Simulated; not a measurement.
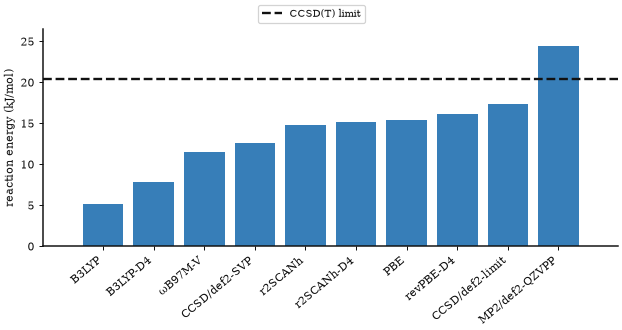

Electronic reaction energy of B₂Si₂H₆ ([SiH3]B1B[SiH2]1) + CH₄ (C) → CH₆B₂Si (CB1B[SiH2]1) + SiH₄ ([SiH4]) (SMILES in brackets) at several levels (functionals in def2-TZVPP unless a basis is named), isolated molecules at PBE0-D4 triple-zeta geometries, minima by their frequencies, no zero-point or thermal terms. The line is frozen-core CCSD(T) at the basis limit (MP2 extrapolated from triple and quadruple zeta, plus CCSD(T) less MP2 in a smaller set). No dispersion term is added to B3LYP, r2SCANh and PBE. The distance of CCSD/def2-SVP and MP2/def2-QZVPP to the limit includes basis error.

### What range do the values span, the line included?

From 5.2 kJ/mol (B3LYP) to 24.5 kJ/mol (MP2/def2-QZVPP).

### What do zero-point energy and temperature add?

Zero-point change −7.6 kJ/mol; at 298.15 K and 1 bar the CCSD(T) limit plus thermal terms gives an enthalpy of reaction of 11.8 and a free energy of 11.6 kJ/mol (harmonic PBE0-D4 modes, ideal gas).
